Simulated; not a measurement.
# Single-point calculation of Si$_{2}$N

The run: single-point calculation of Si$_{2}$N (3 atoms in the cell). Method and program: DFT PBE, scalar-relativistic, plane waves, PAW, no spin polarisation.

The structure was made by swapping elements on the sites of another compound; it need not be a known phase. It belongs to a series of runs on one base structure; here: the structure that the rattled anti-rutile type (P4_2/mnm, No. 136) fell into. Figures and captions count atoms from 1; the log counts them from 0 in places.

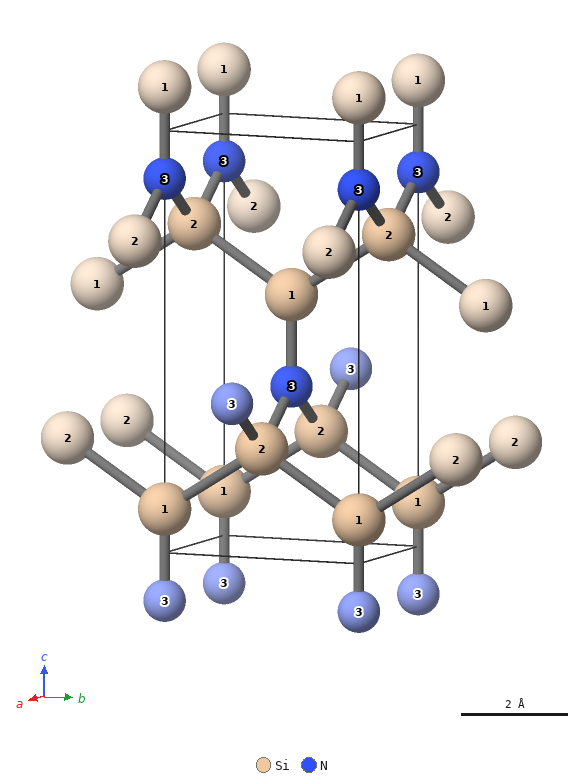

**Figure 1.** The input geometry (ball-and-stick view of the cell 2 times as large as that of the calculation, set on its symmetry axes, seen slightly off an axis; neighbours outside the cell are drawn fainter; atoms are numbered from 1 in the order of the input). Near neighbours in the crystal (not all of them lie inside the picture): Si has 1 N at 1.76 Å and 2 Si at 2.38 Å; Si has 2 N at 1.75 Å and 2 Si at 2.38 Å; N has 3 Si at 1.75 to 1.76 Å.

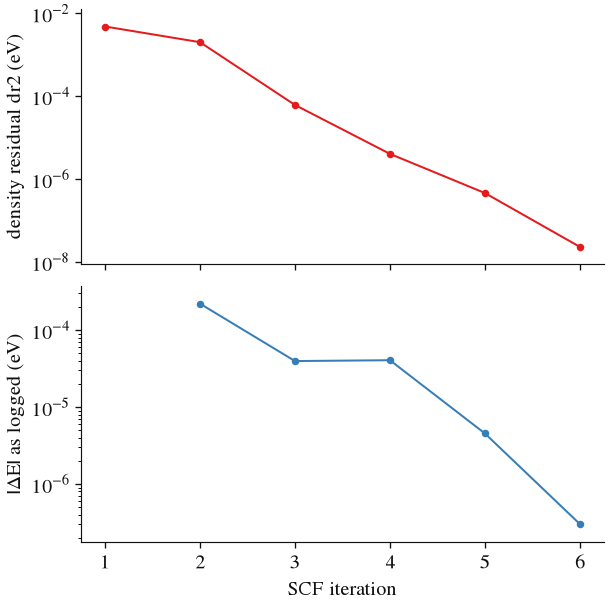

**Figure 2.** Convergence of the self-consistent field: density residual dr2 and size of the energy change against the SCF iteration. The residual falls at every step.

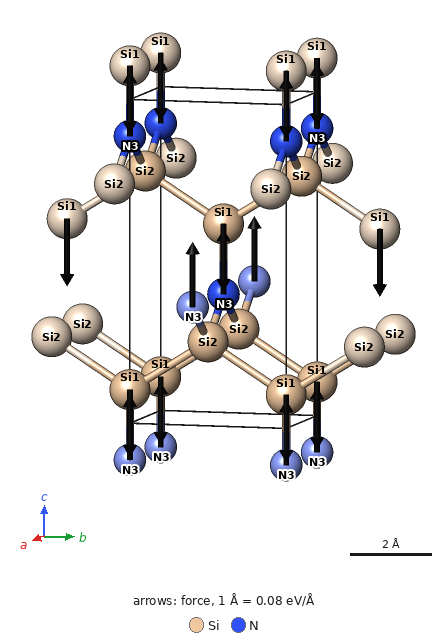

**Figure 3.** Forces on the atoms as black arrows (ball-and-stick view of the cell 2 times as large as that of the calculation, set on its symmetry axes, seen slightly off an axis; neighbours outside the cell are drawn fainter; atoms are numbered from 1 in the order of the input); the smallest are left out. The largest act on Si1 (0.14 eV/Å); N3 (0.13 eV/Å). The geometry is not a stationary point of this energy.

The input and output of the run follow.

Input:
```yaml
crystal:
  lattice:
    - [-1.4122103759, 2.0193247382, 4.0529715341]
    - [1.4122103759, -2.0193247382, 4.0529715341]
    - [1.4122103759, 2.0193247382, -4.0529715341]
  atoms:
    - { symbol: Si, position: [0.8960978513, 0.8960978513, 0.0] }
    - { symbol: Si, position: [0.2408295874, 0.7408295874, 0.5] }
    - { symbol: "N", position: [0.113311465, 0.113311465, 0.0] }
basis:
  ecutwfc: 420
kpoints:
  mp_grid: { grid: [8, 8, 8] }
hamiltonian:
  xc: pbe
scf:
  occupations: { method: gaussian, width: 0.1 }
  lower_state_search: "off"
output:
  forces: true
  stress: true
  eigenvalues: true
```

Launch command:
```bash
dft run input.yaml --threads 1 --pin off --max-ram 2560MiB --backend cpu --events-out ev --progress --plain --runs-dir out
```

What the program printed:
```
Engine: dft, x86_64-unknown-linux-gnu
Pseudopotentials: kind: paw
Pseudopotential: Si, paw, valence charge 4, recommended cutoff 420 eV (normal), Si.paw
Pseudopotential: N, paw, valence charge 5, recommended cutoff 420 eV (normal), N.paw
Functional definition: PBE
  parameter kappa = 0.804
  parameter beta = 0.06672455060314922
  exchange = pbe_x(kappa = kappa, mu = beta*pi^2/3)
  correlation = pbe_c(beta = beta)
Crystal: 3 atoms, lattice volume = 46.232 Å³
Basis set: ecut = 420 eV, 907 PW (Γ), exchange–correlation on 64×64×64 points (8 copies of the dense FFT grid, shifted against one another)
Bands: 11, of which v1, the nominal top of the filled ones, is band 7 counted from 1 (6 counted from 0)
Symmetry: 4 space group operations
Space group: Imm2 (ITA 44), of the structure as read, at distance tolerance 3.6e-5 Å
k-points: 95 of 512 (time reversal used)
Non-local potential: Si, projectors of the file, l = 0: 2, l = 1: 2, l = 2: 2
Non-local potential: N, projectors of the file, l = 0: 2, l = 1: 2, l = 2: 1
PAW form: soft (Blöchl's): semilocal exchange-correlation on the pseudo side does not see the compensation charge
PAW one-centre angular grid: Si, 110 points (default); XC on 64 Gauss nodes
PAW one-centre angular grid: N, 110 points (default); XC on 64 Gauss nodes
Initial density: superposition of atomic densities (neutral atoms: chi_scale 0, normalization atom), corrected by the library's trained network
Initial wavefunctions: pseudopotential atomic-orbital guess
Functional: x = pbe(κ = 0.804, μ = 0.2195149727645171), c = pbe(β = 0.06672455060314922)
SCF iter   1: F=—  HF=-1656.407016 eV  |F-HF|=—  |Δ(HF+E_count)|=         —  Δρ=3.79e-3  dr2=4.85e-3  ethr=1.77e-3  ⟨swp⟩=5.5  Hψ=7634  notcnv=0
preconditioner: auto → none  [metal: Δε(μ)=0.026 eV  Ē_g=11.671 eV  σ=0.100 eV  W_gap=0.14  n_scr=6 (ndim 8)  ℏωp=19.7 eV  f_vac=0.009  D(μ)=0.61/eV (n_scr^D=2)  sad-step TF]
SCF iter   2: F=—  HF=-1656.407237 eV  |F-HF|=—  |Δ(HF+E_count)|=   2.21e-4  Δρ=2.16e-3  dr2=2.03e-3  ethr=3.73e-5  ⟨swp⟩=1.0  Hψ=1808  notcnv=0
SCF iter   3: F=—  HF=-1656.407197 eV  |F-HF|=—  |Δ(HF+E_count)|=   3.97e-5  Δρ=3.76e-4  dr2=6.19e-5  ethr=1.56e-5  ⟨swp⟩=2.5  Hψ=1528  notcnv=0
SCF iter   4: F=—  HF=-1656.407238 eV  |F-HF|=—  |Δ(HF+E_count)|=   4.07e-5  Δρ=1.09e-4  dr2=4.09e-6  ethr=4.76e-7  ⟨swp⟩=2.4  Hψ=1621  notcnv=0
SCF iter   5: F=—  HF=-1656.407242 eV  |F-HF|=—  |Δ(HF+E_count)|=   4.55e-6  Δρ=2.79e-5  dr2=4.64e-7  ethr=3.14e-8  ⟨swp⟩=2.1  Hψ=1524  notcnv=0
SCF iter   6: F=-1656.407243 eV  HF=-1656.407243 eV  |F-HF|=9.53e-9  |Δ(HF+E_count)|=   3.02e-7  Δρ=6.49e-6  dr2=2.33e-8  ethr=7.69e-10  ⟨swp⟩=7.5  Hψ=5925  notcnv=0
SCF 1 converged in 6 iterations: F = -1656.407243 eV  dr2 = 2.33e-8
  greatest PAW one-centre occupation: 0.791 electrons in one spin orbital (limit 2), on the N atom at site 2 (counted from 0), in its partial waves of l = 0
SCF converged after 6 iterations
Free energy (F): -1656.407243 eV
Harris-Foulkes:  -1656.407243 eV  (|F-HF|=9.53e-9)
Internal energy: -1656.404105 eV  (E = F + TS)
E sigma→0 (E₀):  -1656.405674 eV
Entropy (-TS):   -0.003138 eV (-1.046 meV/atom)
Fermi energy:    7.260173 eV
--- Per-component energies (eV) ---
  E_band       = -1.414363
  E_kinetic    = 216.765072
  E_local      = -382.516055  (includes V_loc(G=0)·N_el)
  E_nonlocal   = 96.192541
  E_hartree    = 131.861251
  E_xc         = -171.442900
  E_vxc        = -171.194507  (∫ρ·V_xc dr)
  E_paw        = -1153.084556  (= ΣΔE_a)
  E_vpaw       = -24.383447  (= ΣTr[D̂ρ^β])
  E_aug_tail   = 0.000110  (compensation charges beyond the density's cutoff)
  E_ewald      = -394.179568
  E_smearing   = -0.003138  (= −TS)
  E_closure    = -0.000000  (closes the sum)
  Σ components = -1656.407243   (vs F -1656.407243, Δ=0.00e0)
--- Forces (eV/Å), atoms counted from 1 ---
  atom   1  Si     0.00000000     0.00000000     0.13585463
  atom   2  Si     0.00000000     0.00000000    -0.00505304
  atom   3  N      0.00000000     0.00000000    -0.13084616
  max |Σ_I F_I| component: 4.46e-5 eV/Å
--- Stress (GPa, compression-positive) ---
        0.202010       0.000000       0.000000
        0.000000       0.303033       0.000000
        0.000000       0.000000       0.661834
  P = ⅓ Tr σ = 0.3890 GPa (3.890 kbar)
--- Band table (eV; the first three rows and the last of 95) ---
  k-point 0: bands = ["-10.6335", "-1.7957", "-1.5031", "2.5480", "2.9140", "4.5767", "7.4863", "10.0729", "12.0628", "12.4214", "13.9289"]
  k-point 1: bands = ["-10.4326", "-1.6135", "-1.4417", "2.1203", "2.7029", "4.2371", "8.5627", "8.9052", "12.0616", "13.3286", "13.7750"]
  k-point 2: bands = ["-9.8943", "-1.3290", "-1.2674", "0.8875", "3.1826", "3.8664", "6.7369", "10.9006", "11.5657", "12.9234", "13.9571"]
  k-point 94: bands = ["-10.3410", "-4.6376", "1.5624", "2.8147", "2.8426", "6.5821", "7.1539", "7.3746", "12.2656", "13.0212", "13.6939"]
```

Key numbers:

| quantity | value |
| --- | --- |
| outcome | converged |
| space group (tolerance 0.01 Å) | Imm2 (44) |
| electrons treated | 13 |
| free energy | −1656.4072 eV |
| Fermi energy | 7.260 eV |
| gap on the k-point mesh | none (metallic) |
| pressure | 0.39 GPa |
| largest force (length of the vector) | 0.136 eV/Å |
| hardware | 1 thread of Intel Xeon (Granite Rapids), 192 GiB of memory available, shared host |
| wall time | 2.6 s |
| peak memory | 0.38 GiB |

Remarks:

The cell holds an odd number of electrons but the run has no spin polarisation, so it comes out as a metal.
